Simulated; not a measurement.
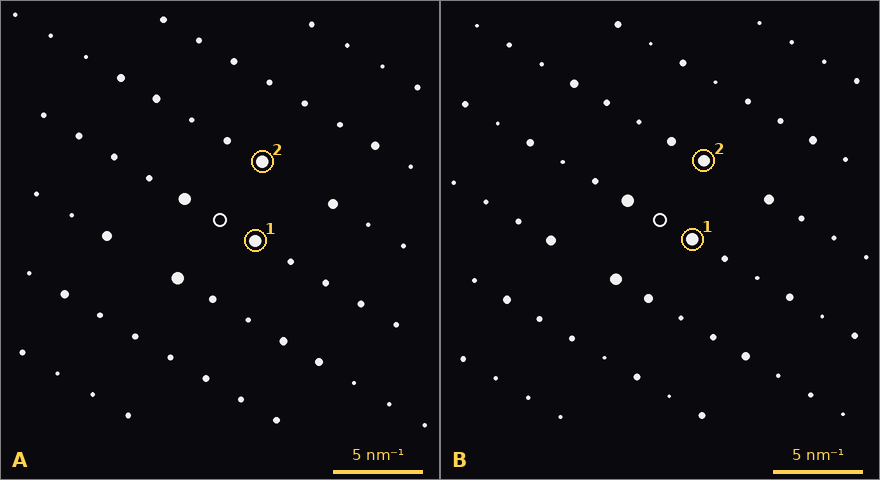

Kinematic electron diffraction patterns (200 kV, B = 0.5 Å², same scale) along [011] of the run's own cell, for the start and the end of one relaxation of BF with DFT PBE, scalar-relativistic, plane waves, PAW. k mesh 12×12×16. The start is a generated model structure, and the relaxation ends in the nearest stationary point of its symmetry, not necessarily the ground state. Spot 1 is -1 0 0 and spot 2 is 0 -1 1 in both.

Start structure:

```yaml
crystal:
  lattice:
    - [2.82876, -3.33210, 0.00000]
    - [2.82876, 3.33210, 0.00000]
    - [0.00000, 0.00000, 2.99574]
  atoms:
    - { symbol: B, position: [0.56563, 0.43437, 0.25000] }
    - { symbol: B, position: [0.43437, 0.56563, 0.75000] }
    - { symbol: F, position: [0.23379, 0.76621, 0.75000] }
    - { symbol: F, position: [0.76621, 0.23379, 0.25000] }
```

Q: Which pattern belongs to the start structure, and which to the relaxed one?

A: A is the start: its cell gives d(1) = 4.313 Å, d(2) = 2.460 Å and an angle of 84.7°. B is the relaxed structure, with d(1) = 4.691 Å (+8.8 %), d(2) = 2.401 Å (-2.4 %) and 84.1°.

Q: Name reflections whose intensity changes strongly on relaxation.

A: 3 -1 1 goes from 18 to 4.8 % of the strongest spot; 1 -1 1 goes from 11 to 22 % of the strongest spot.

Q: Summarise the relaxation behind the change.

A: The volume changed by +11.1 % to 15.69 Å³ an atom; with the mean shift removed, the atoms moved by up to 0.16 Å relative to the cell; the space group stayed Cmcm (No. 63); the free energy fell by 8.6 meV an atom. Relaxed cell: a = 4.787 Å, b = 4.787 Å, c = 2.794 Å, α = 90.00°, β = 90.00°, γ = 101.51°.

Cost: the PBE cell relaxation behind this (4 atoms in its input) needed 6.6 min of wall time on one thread of Intel Xeon Platinum 8581C (Emerald Rapids), with a peak memory of 0.72 GiB. Command: `dft run input.yaml --threads 1 --pin off --max-ram 2560MiB --backend cpu --events-out ev --progress --plain --runs-dir out`. The host was shared with other jobs. The program was a development build.
